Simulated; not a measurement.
# Grüneisen parameters and expansion of ZnCu (Pm-3m), part 2 of 4

Aim: how the vibrations of ZnCu shift with volume, and the expansion that follows.

DFT PBEsol, scalar-relativistic, plane waves, PAW.

So far. Step 2 (Probe on a coarse mesh): The start is under -4.1 GPa at this level and looks like a metal on this mesh.

**4. Tight relaxation**

The thresholds are tightened for a last relaxation ahead of the phonons, and where mesh or smearing change with them the cell follows.

Contents of input.yaml:

```yaml
crystal:
  lattice:
    - [2.9078796817, 0.0, 0.0]
    - [0.0, 2.9078796817, 0.0]
    - [0.0, 0.0, 2.9078796817]
  atoms:
    - { symbol: Zn, position: [0.5, 0.5, 0.5] }
    - { symbol: Cu, position: [0.0, 0.0, 0.0] }
kpoints:
  mp_grid: { grid: [16, 16, 16] }
hamiltonian:
  xc: pbesol
scf:
  occupations: { method: methfessel_paxton, width: 0.2 }
output:
  forces: true
  stress: true
  eigenvalues: true
  write_density: true
  write_potential: true
  elf: true
  volumetric_format: npy
relax:
  adjacent_minimum: "off"
  f_tol: 0.001
  max_steps: 60
  cell: { stress_tol: 0.01 }
```

Run with:

```console
$ dft run input.yaml --threads 4 --pin off --max-ram 8192MiB --backend cpu --events-out ev --progress --plain --runs-dir out
```

Numbers of over 12 decimals in the logs are rounded to 6 here.

What it wrote:

```text
[...]
Crystal: 2 atoms, lattice volume = 24.588 Å³
Basis set: ecut = 420 eV, 461 PW (Γ), exchange–correlation on 40×40×40 points (8 copies of the dense FFT grid, shifted against one another)
Bands: 20, of which v1, the nominal top of the filled ones, is band 16 counted from 1 (15 counted from 0)
Symmetry: 48 space group operations
[...]
k-points: 165 of 4096
[...]
SCF iter   1: F=—  HF=-9869.887514 eV  |F-HF|=—  |Δ(HF+E_count)|=         —  Δρ=1.39e-2  dr2=2.54e-2  ethr=1.77e-3  ⟨swp⟩=5.0  Hψ=13688  notcnv=0
[...]
SCF iter   6: F=-9869.882124 eV  HF=-9869.882124 eV  |F-HF|=3.13e-9  |Δ(HF+E_count)|=   2.48e-7  S|Δr|=    0.00e0  Δρ=5.05e-6  dr2=2.12e-9  ethr=3.23e-10  ⟨swp⟩=9.4  Hψ=22921  notcnv=0
SCF 1 converged in 6 iterations: F = -9869.882124 eV  dr2 = 2.12e-9
[...]
relax step   1: F+E_penalty+E_count = -9869.88212354 eV  Δ(F+E_penalty+E_count) = +0.000e0 eV  max|allowed force component| = 1.883e-29 eV/Å  Δτ_max = 0.0000 Å  P = +0.042 GPa  Ω = 24.588 Å³  (6 SCF iters, dr2 threshold 1.00e-7 eV, accepted)
Crystal: 2 atoms, lattice volume = 24.593 Å³
[...]
SCF iter   4: F=-9869.882121 eV  HF=-9869.882121 eV  |F-HF|=2.18e-11  |Δ(HF+E_count)|=  8.11e-10  S|Δr|=    0.00e0  Δρ=4.04e-7  dr2=1.48e-11  ethr=1.43e-11  ⟨swp⟩=6.0  Hψ=15934  notcnv=0
SCF 2 converged in 4 iterations: F = -9869.882121 eV  dr2 = 1.48e-11
relax step   2: F+E_penalty+E_count = -9869.88212058 eV  Δ(F+E_penalty+E_count) = +2.958e-6 eV  max|allowed force component| = 2.136e-30 eV/Å  Δτ_max = 0.0000 Å  P = +0.019 GPa  Ω = 24.593 Å³  energy of the carried Pulay correction = -3.771e-6 eV  (4 SCF iters, dr2 threshold 4.43e-9 eV, accepted)
Crystal: 2 atoms, lattice volume = 24.596 Å³
[...]
SCF iter   4: F=-9869.882118 eV  HF=-9869.882118 eV  |F-HF|=9.09e-12  |Δ(HF+E_count)|=  3.93e-10  S|Δr|=    0.00e0  Δρ=4.08e-7  dr2=1.12e-11  ethr=2.77e-12  ⟨swp⟩=4.9  Hψ=16854  notcnv=0
SCF 3 converged in 4 iterations: F = -9869.882118 eV  dr2 = 1.12e-11
relax step   3: F+E_penalty+E_count = -9869.88211781 eV  Δ(F+E_penalty+E_count) = +2.772e-6 eV  max|allowed force component| = 1.150e-30 eV/Å  Δτ_max = 0.0000 Å  P = -0.000 GPa  Ω = 24.596 Å³  energy of the carried Pulay correction = -6.734e-6 eV  (4 SCF iters, dr2 threshold 8.58e-10 eV, accepted)
[...]
SCF iter   1: F=—  HF=-9869.882123 eV  |F-HF|=—  |Δ(HF+E_count)|=         —  Δρ=1.08e-6  dr2=6.66e-11  ethr=3.13e-8  ⟨swp⟩=3.1  Hψ=23768  notcnv=0
eigensolver tolerance schedule: the retry pair's looser diagonalisation over-reported the residual by 145737.89 of it (diagonalisation noise at an unbounded share of the residual, at the tolerance the schedule requests for it); recorded, not acted on — ethr = c·dr2/N_el stays at c = 1.0e-1
SCF iter   2: F=—  HF=-9869.882123 eV  |F-HF|=—  |Δ(HF+E_count)|=   9.24e-7  S|Δr|=    0.00e0  Δρ=7.14e-7  dr2=5.05e-11  ethr=2.15e-13 (applied; sched 1.00e-12)  ⟨swp⟩=3.4  Hψ=8748  notcnv=0
[...]
SCF iter   5: F=-9869.882123 eV  HF=-9869.882123 eV  |F-HF|=1.82e-12  |Δ(HF+E_count)|=  1.82e-12  S|Δr|=    0.00e0  Δρ=2.49e-8  dr2=5.14e-14  ethr=1.00e-12  ⟨swp⟩=4.6  Hψ=11919  notcnv=0
SCF 4 converged in 5 iterations: F = -9869.882123 eV  dr2 = 5.14e-14
relax step   4: F+E_penalty+E_count = -9869.88212347 eV  Δ(F+E_penalty+E_count) = -5.661e-6 eV  max|allowed force component| = 4.207e-30 eV/Å  Δτ_max = 0.0000 Å  P = -0.000 GPa  Ω = 24.596 Å³  stress off target by 2.13e-4 GPa  SCF on the basis re-selected at this cell (its energy is not comparable with the rows above)  (5 SCF iters)
basis re-selected at this cell: Δ(F+E_penalty+E_count) = -5.661e-6 eV, ΔP = -0.000 GPa vs the last step (what re-selecting the basis moved, of the pressure what is left beyond the Pulay correction that the steps carried, after the strain that the cell walked since its last selection, with what the two solves' SCF thresholds leave and, on support functions, any second-order correction that the steps lacked; it is no m [...]
SCF converged after 5 iterations
Stability not checked: this state was not tested for a lower state beside it, because cold or Methfessel-Paxton smearing, or corrected tetrahedra, fill the levels in a way that the test cannot read (fill_not_monotonic; see scf.lower_state_search)
Free energy (F): -9869.882123 eV
[...]
Internal energy: -9869.880930 eV  (E = F + TS)
E sigma→0 (E₀):  -9869.881825 eV
Entropy (-TS):   -0.001194 eV (-0.597 meV/atom)
Fermi energy:    15.040898 eV
[...]
--- Stress (GPa, compression-positive) ---
       -0.000213      -0.000000      -0.000000
       -0.000000      -0.000213       0.000000
       -0.000000       0.000000      -0.000213
  P = ⅓ Tr σ = -0.0002 GPa (-0.002 kbar)
--- Band table (eV; the first three rows and the last of 165) ---
  k-point 0: bands = [... 12 lower, 12.2762, 12.2762, 12.2762, 21.3215, 21.3215, 21.3215, 26.5165, 26.5165]
  k-point 1: bands = [... 12 lower, 12.2495, 12.2495, 12.2728, 20.6224, 21.4346, 21.4346, 26.5531, 26.9528]
  k-point 2: bands = [... 12 lower, 12.1755, 12.1755, 12.2632, 19.1629, 21.7673, 21.7673, 26.6636, 27.3315]
  k-point 164: bands = [... 12 lower, 12.5485, 12.5485, 19.1319, 19.4263, 19.4263, 19.4263, 19.6794, 19.6794]
--- Relaxed structure (3 steps of the walk, 3 accepted, 1 SCFs on fresh bases) ---
[...]
cell:  # Å, volume = 24.5960 Å³
    - [2.908180, 0, 0]
    - [0, 2.908180, 0]
    - [0, 0, 2.908180]
  atoms:
    - { symbol: Zn, position: [0.5, 0.5, 0.5] }
    - { symbol: Cu, position: [0, 0, 0] }
```

Wall time 8.2 s (4 threads of Arm Neoverse N1, shared host); peak memory 0.44 GiB; 30 s of CPU time.

Little changed from the start: no atom moved by 0.005 Å and no cell edge by 0.1 %.

This step gave:

* pressure: -2.13e-4 GPa
* volume per atom: 12.30 Å³

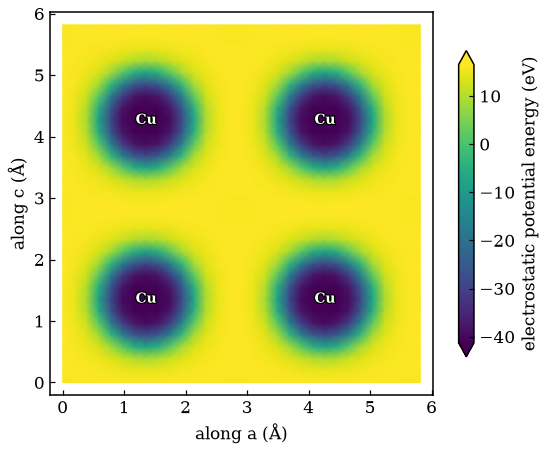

Electrostatic potential energy in the ac plane at fractional y = 0.000, with atoms of Cu within 0.2 Å of it. With pseudopotentials it is smooth inside the atoms' cores, unlike the true potential. The map starts off the cell's origin, so that atoms lie inside it.

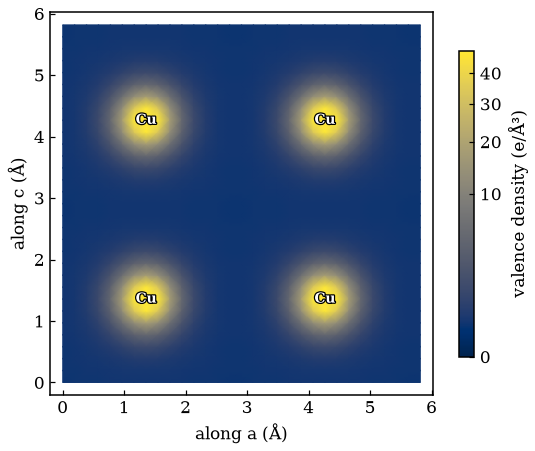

Valence density in the ac plane at fractional y = 0.000, with atoms of Cu within 0.2 Å of it. It is the smooth field of the valence electrons, not physical close to the nuclei. The map starts off the cell's origin, so that atoms lie inside it. The colour scale is stretched toward low values.

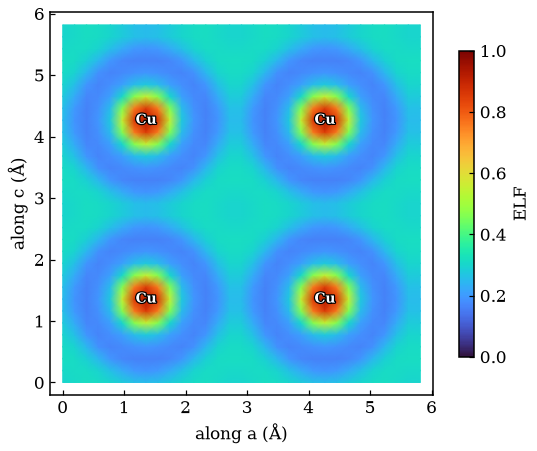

ELF in the ac plane at fractional y = 0.000, with atoms of Cu within 0.2 Å of it. It is the smooth field of the valence electrons, not physical close to the nuclei. The map starts off the cell's origin, so that atoms lie inside it.

The residual pressure is -2.1e-4 GPa, small enough for phonons.

**5. Phonons, V/V0 1**

The same q-mesh and k-mesh are kept at every volume, so that much of their error can cancel in the differences.

Contents of input.yaml:

```yaml
crystal:
  lattice:
    - [2.9081802447, 0.0, 0.0]
    - [0.0, 2.9081802447, 0.0]
    - [0.0, 0.0, 2.9081802447]
  atoms:
    - { symbol: Zn, position: [0.5, 0.5, 0.5] }
    - { symbol: Cu, position: [0.0, 0.0, 0.0] }
kpoints:
  mp_grid: { grid: [16, 16, 16] }
hamiltonian:
  xc: pbesol
scf:
  occupations: { method: methfessel_paxton, width: 0.2 }
output:
  eigenvalues: true
phonons:
  method: dfpt
  qmesh: [4, 4, 4]
  temperatures: { t_max: 1000, t_step: 50 }
  qpath:
    path:
      - [[0.0, 0.0, 0.0], [0.0, 0.5, 0.0], [0.5, 0.5, 0.0], [0.0, 0.0, 0.0], [0.5, 0.5, 0.5], [0.0, 0.5, 0.0]]
      - [[0.5, 0.5, 0.5], [0.5, 0.5, 0.0]]
    npoints: 10
```

What it wrote:

```text
[...]
Crystal: 2 atoms, lattice volume = 24.596 Å³
Basis set: ecut = 420 eV, 461 PW (Γ), exchange–correlation on 40×40×40 points (8 copies of the dense FFT grid, shifted against one another)
Bands: 20, of which v1, the nominal top of the filled ones, is band 16 counted from 1 (15 counted from 0)
Symmetry: 48 space group operations
k-points: 165 of 4096
[...]
SCF iter   1: F=—  HF=-9869.887513 eV  |F-HF|=—  |Δ(HF+E_count)|=         —  Δρ=1.39e-2  dr2=2.54e-2  ethr=1.77e-3  ⟨swp⟩=5.0  Hψ=13691  notcnv=0
[...]
SCF iter   8: F=-9869.882123 eV  HF=-9869.882123 eV  |F-HF|=1.82e-12  |Δ(HF+E_count)|=  5.64e-11  S|Δr|=    0.00e0  Δρ=3.43e-8  dr2=9.60e-14  ethr=1.00e-12  ⟨swp⟩=6.8  Hψ=16027  notcnv=0
SCF 1 converged in 8 iterations: F = -9869.882123 eV  dr2 = 9.60e-14
[...]
phonons: the bands overlap, so this run is a metal and interpolates without the dipole-dipole term. If the crystal is really an insulator or semiconductor, its LO-TO splitting is missing
NSCF: frozen V_eff on 165 k-points
[...]
DFPT response loops at q = (0, 0, 0) (fractional): preconditioner auto → Kerker (q_TF=auto, 2.836 Å⁻¹) (partly filled bands, converged f_vac=0.000); β = 1.00, the filter's whole step (`scf.mixing.beta` (0.50) is not read by the response loops under this deck's `scf.mixing.preconditioner`; to damp them name `kerker` or `kerker_dos`, under which they read `scf.mixing.beta`, and type it under 1.00, their step now; both keys bind the ground state too); Broyden in place of MSR1
[...]
SCF converged after 8 iterations
[...]
Free energy (F): -9869.882123 eV
[...]
Internal energy: -9869.880930 eV  (E = F + TS)
E sigma→0 (E₀):  -9869.881825 eV
Entropy (-TS):   -0.001194 eV (-0.597 meV/atom)
Fermi energy:    15.040898 eV
[...]
--- Band table (eV; the first three rows and the last of 165) ---
  k-point 0: bands = [... 12 lower, 12.2762, 12.2762, 12.2762, 21.3215, 21.3215, 21.3215, 26.5165, 26.5165]
  k-point 1: bands = [... 12 lower, 12.2495, 12.2495, 12.2728, 20.6224, 21.4346, 21.4346, 26.5531, 26.9528]
  k-point 2: bands = [... 12 lower, 12.1755, 12.1755, 12.2632, 19.1629, 21.7673, 21.7673, 26.6636, 27.3315]
  k-point 164: bands = [... 12 lower, 12.5485, 12.5485, 19.1319, 19.4263, 19.4263, 19.4263, 19.6794, 19.6794]
--- Phonons (Γ-DFPT): 2 representative perturbations + reference (Σ response iterations 8) ---
  ASR residual: 7.685e-6 → 0.000e0 eV/Å²; symmetrization residual: 1.924e-6 eV/Å²
  ASR residual per site (eV/Å²): 7.69e-6 6.79e-6
  Γ frequencies (cm⁻¹): 0.00 0.00 0.00 210.33 210.33 210.33
--- Phonons (arbitrary-q DFPT): 10 irreducible q on the 4×4×4 mesh ---
  q = [0.0000, 0.0000, 0.0000] (star 1, of the zone-centre solve; hermiticity 7.34e-7, symmetrization 4.42e-12): -0.00 -0.00 -0.00 210.33 210.33 210.33
  q = [0.0000, 0.0000, 0.2500] (star 6, 4 solved perturbations in 4032 linear systems a pass and spin channel, the states on 1296 of 4096 k-point pairs; hermiticity 1.04e-6, symmetrization 3.51e-12): 88.96 88.96 104.43 194.79 194.79 204.87
[...]
q = [0.0000, 0.2500, -0.5000] (star 12, 6 solved perturbations on 1296 of 4096 k-point pairs; hermiticity 1.39e-6, symmetrization 1.06e-7): 81.02 81.22 154.22 156.54 214.10 220.95
[...]
sum rule: each row above includes the acoustic sum rule's correction from the zone centre's row sums; it moved no ω² by more than (0.18 cm⁻¹)²
  mesh force constants: q→R imaginary residual 3.82e-18; ASR residual 7.685e-6 → 0.000e0 eV/Å²; symmetrization residual 1.155e-14 eV/Å²
  interpolated dispersion: 62 rows × 6 modes
  density of states and harmonic sums: on the 24×24×24 q-mesh, interpolated from the force constants of a 4×4×4 supercell (no non-analytic term)
  largest difference from the sums on the solved wave vectors: F 6.32e-3 eV, S 1.03e-5 and C_V 4.02e-6 eV/K
  zero-point energy: 0.055266 eV/cell   skipped modes (ω ≤ 0): 3   left out of the sums: 3.62e-5 of the cell's modes: C_V's classical limit lies that fraction below 3 k_B per atom; for a crystal, a wire or a layer, F and S can be off by more, and a phonons.interpolated_qmesh denser along its periods is the remedy for the sampling
```

The job ended after 14 min (4 threads; peak memory 3.2 GiB; 53 min of CPU time).

Numbers from this step:

* Γ frequencies: 0, 0, 0, 210.3, 210.3, 210.3 cm⁻¹ (negative: imaginary)
* lowest frequency on the path: 0 cm⁻¹
* zero-point energy: 0.05527 eV/cell
* point group: m-3m
* highest frequency: 236.4 cm⁻¹
* Debye temperature from the second moment: 296 K

No LO-TO term. The phonon branches at the labelled points (cm⁻¹):

| point | branch 1 | branch 2 | branch 3 | branch 4 | branch 5 | branch 6 |
| --- | --- | --- | --- | --- | --- | --- |
| Γ | 0 | 0 | 0 | 210 | 210 | 210 |
| X | 151 | 151 | 152 | 152 | 161 | 184 |
| M | 23 | 23 | 158 | 167 | 236 | 236 |
| Γ | 0 | 0 | 0 | 210 | 210 | 210 |
| R | 149 | 149 | 149 | 173 | 173 | 173 |
| X | 151 | 151 | 152 | 152 | 161 | 184 |
| jump to R | 149 | 149 | 149 | 173 | 173 | 173 |
| M | 23 | 23 | 158 | 167 | 236 | 236 |

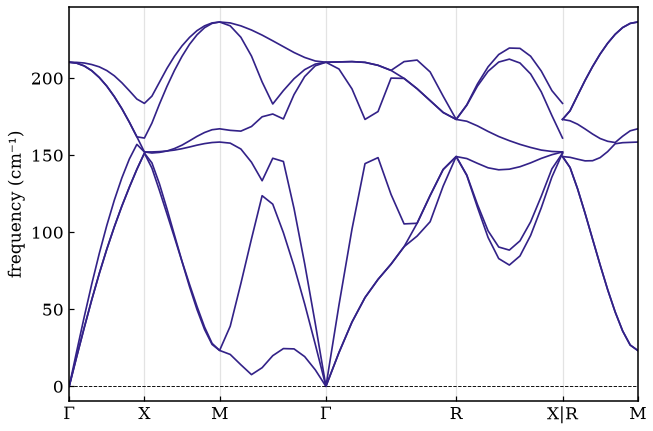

Phonon branches along the path.

The phonon density of states has structure finer than the step of the table below, so its rows give means over 20 cm⁻¹, whole bins alone (the curve runs from 1 to 237 cm⁻¹). Peaks (cm⁻¹: height): 169.0: 0.0448, 219.0: 0.0751.

Tetrahedra on 24 24 24, mean over bins of 2 cm⁻¹. Table of phonon density of states by wavenumber; means over each step:

| wavenumber (cm⁻¹) | phonon density of states (1/cm⁻¹/cell) |
| --- | --- |
| 20 | 0.00426 |
| 40 | 0.0133 |
| 60 | 0.0199 |
| 80 | 0.0230 |
| 100 | 0.0248 |
| 120 | 0.0224 |
| 140 | 0.0317 |
| 160 | 0.0362 |
| 180 | 0.0305 |
| 200 | 0.0340 |
| 220 | 0.0553 |

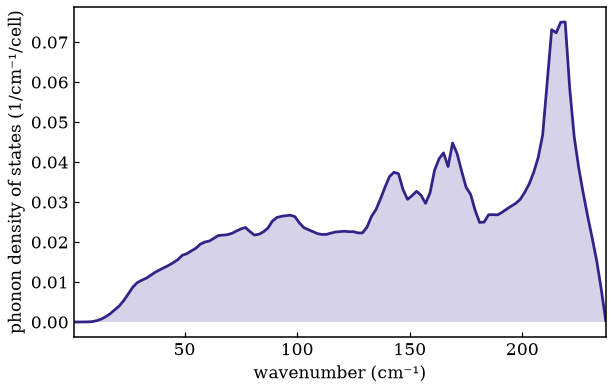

Phonon density of states against wavenumber.

Harmonic. Thermo, by row:

| T (K) | F_vib (meV/atom) | S (J/mol-atom/K) | C_V (J/mol-atom/K) |
| --- | --- | --- | --- |
| 0 | 27.63 | 0 | 0 |
| 50 | 26.85 | 4.554 | 8.189 |
| 100 | 22.22 | 13.31 | 17.02 |
| 150 | 13.25 | 21.04 | 20.77 |
| 200 | 0.68 | 27.27 | 22.44 |
| 250 | -14.82 | 32.38 | 23.29 |
| 300 | -32.74 | 36.67 | 23.77 |
| 350 | -52.72 | 40.36 | 24.07 |
| 400 | -74.49 | 43.59 | 24.27 |
| 450 | -97.84 | 46.46 | 24.41 |
| 500 | -122.6 | 49.03 | 24.51 |
| 550 | -148.6 | 51.38 | 24.59 |
| 600 | -175.8 | 53.52 | 24.64 |
| 650 | -204.1 | 55.49 | 24.69 |
| 700 | -233.3 | 57.32 | 24.72 |
| 750 | -263.4 | 59.03 | 24.75 |
| 800 | -294.4 | 60.63 | 24.77 |
| 850 | -326.3 | 62.13 | 24.79 |
| 900 | -358.8 | 63.55 | 24.81 |
| 950 | -392.1 | 64.89 | 24.82 |
| 1000 | -426.1 | 66.16 | 24.83 |

The modes has structure finer than the step of the table below, so its rows give means over 20 cm⁻¹, whole bins alone (the curve runs from -10 to 253 cm⁻¹). Peaks (cm⁻¹: height): Cu 99.3: 0.0187, 142.4: 0.0269, 165.6: 0.0188, 216.9: 0.0316; Zn 99.3: 0.0140, 158.9: 0.0271, 167.2: 0.0314, 216.9: 0.0400.

Phonopy on the run's constants, 19x19x19 mesh, Gaussian sigma 2.0 cm⁻¹. Table of modes by wavenumber; means over each step; values in 1/cm⁻¹/cell:

| wavenumber (cm⁻¹) | Cu | Zn |
| --- | --- | --- |
| 0 | 7.9e-5 | 7.0e-5 |
| 20 | 0.00256 | 0.00223 |
| 40 | 0.00706 | 0.00608 |
| 60 | 0.0106 | 0.00881 |
| 80 | 0.0129 | 0.0104 |
| 100 | 0.0133 | 0.0105 |
| 120 | 0.0134 | 0.00961 |
| 140 | 0.0207 | 0.0102 |
| 160 | 0.0163 | 0.0215 |
| 180 | 0.0117 | 0.0179 |
| 200 | 0.0150 | 0.0193 |
| 220 | 0.0241 | 0.0305 |
| 240 | 0.00224 | 0.00281 |

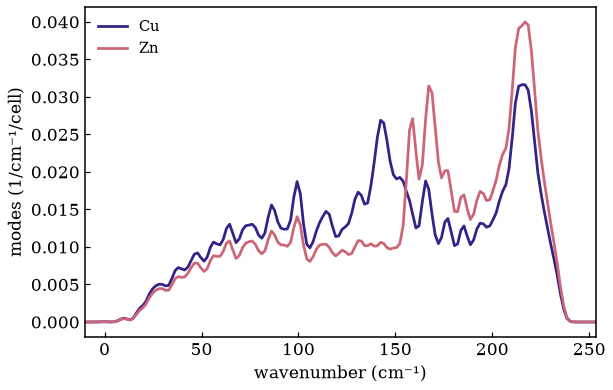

Modes, plotted against wavenumber.

No LO-TO term. The modes at Γ (shares of kinetic energy by element, %):

| mode | frequency (cm⁻¹) | symmetry | Zn % | Cu % |
| --- | --- | --- | --- | --- |
| 1 | 0.0 | T1u | 51 | 49 |
| 2 | 0.0 | T1u | 51 | 49 |
| 3 | 0.0 | T1u | 51 | 49 |
| 4 | 210.3 | T1u | 49 | 51 |
| 5 | 210.3 | T1u | 49 | 51 |
| 6 | 210.3 | T1u | 49 | 51 |

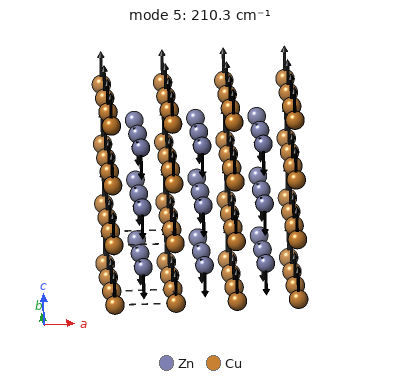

Displacement patterns of mode 5 at Γ; arrows are exaggerated. 3×3×3 cells are drawn. Some periodic images of atoms are drawn too.

No mode is imaginary beyond numerical noise at the solved wavevectors.

**6. A cell at another volume, V/V0 1.015**

Symmetry fixes every atom, so a single point at the scaled cell gives the energy and pressure of this member.

The cell differs from the one that the last finished run ended in (a 2.908 → 2.923 Å, b 2.908 → 2.923 Å, c 2.908 → 2.923 Å).

input.yaml, the sections that differ from step 5:

```yaml
crystal:
  lattice:
    - [2.9226490413, 0.0, 0.0]
    - [0.0, 2.9226490413, 0.0]
    - [0.0, 0.0, 2.9226490413]
  atoms:
    - { symbol: Zn, position: [0.5, 0.5, 0.5] }
    - { symbol: Cu, position: [0.0, 0.0, 0.0] }
output:
  forces: true
  stress: true
  eigenvalues: true
# kpoints, hamiltonian, scf: as in step 5
# phonons: removed
```

What it wrote:

```text
[...]
Crystal: 2 atoms, lattice volume = 24.965 Å³
Basis set: ecut = 420 eV, 461 PW (Γ), exchange–correlation on 40×40×40 points (8 copies of the dense FFT grid, shifted against one another)
Bands: 20, of which v1, the nominal top of the filled ones, is band 16 counted from 1 (15 counted from 0)
Symmetry: 48 space group operations
[...]
k-points: 165 of 4096
[...]
SCF iter   1: F=—  HF=-9869.885282 eV  |F-HF|=—  |Δ(HF+E_count)|=         —  Δρ=1.39e-2  dr2=2.59e-2  ethr=1.77e-3  ⟨swp⟩=5.0  Hψ=13712  notcnv=0
[...]
SCF iter   6: F=-9869.879840 eV  HF=-9869.879840 eV  |F-HF|=2.07e-9  |Δ(HF+E_count)|=   2.50e-7  S|Δr|=    0.00e0  Δρ=4.65e-6  dr2=2.01e-9  ethr=3.23e-10  ⟨swp⟩=6.2  Hψ=15256  notcnv=0
SCF 1 converged in 6 iterations: F = -9869.879840 eV  dr2 = 2.01e-9
[...]
SCF converged after 6 iterations
[...]
Free energy (F): -9869.879840 eV
[...]
Internal energy: -9869.878582 eV  (E = F + TS)
E sigma→0 (E₀):  -9869.879526 eV
Entropy (-TS):   -0.001258 eV (-0.629 meV/atom)
Fermi energy:    14.750062 eV
[...]
--- Stress (GPa, compression-positive) ---
       -1.969829       0.000000       0.000000
        0.000000      -1.969829       0.000000
        0.000000       0.000000      -1.969829
  P = ⅓ Tr σ = -1.9698 GPa (-19.698 kbar)
--- Band table (eV; the first three rows and the last of 165) ---
  k-point 0: bands = [... 12 lower, 12.0185, 12.0185, 12.0185, 20.9850, 20.9850, 20.9850, 26.1379, 26.1379]
  k-point 1: bands = [... 12 lower, 11.9927, 11.9927, 12.0153, 20.2884, 21.0963, 21.0963, 26.1744, 26.5564]
  k-point 2: bands = [... 12 lower, 11.9208, 11.9208, 12.0062, 18.8373, 21.4240, 21.4240, 26.2852, 26.8910]
  k-point 164: bands = [... 12 lower, 12.2874, 12.2874, 18.7386, 19.1066, 19.1066, 19.1066, 19.3471, 19.3471]
```

The job ended after 1.9 s (4 threads; peak memory 0.41 GiB; 6.4 s of CPU time).

Numbers from this step:

| Property | Result |
| --- | --- |
| pressure | -1.970 GPa |
| volume per atom | 12.48 Å³ |

The run ends at a pressure of -1.97 GPa.

[end of part 2 of 4]

[Logs are printed without paths, hosts, clocks, repeated set-up lines and the standing remarks that a program may print on its own settings, such as how far it seeks lower states.]

[Hosts, paths, dates, database ids (printed as entryN), source tags and the programs' standing remarks are cut or masked in the printed files.]

[A step with changed settings may run another functional than the one named; its input shows which.]

[Of the runs on displaced cells, only some may be shown.]
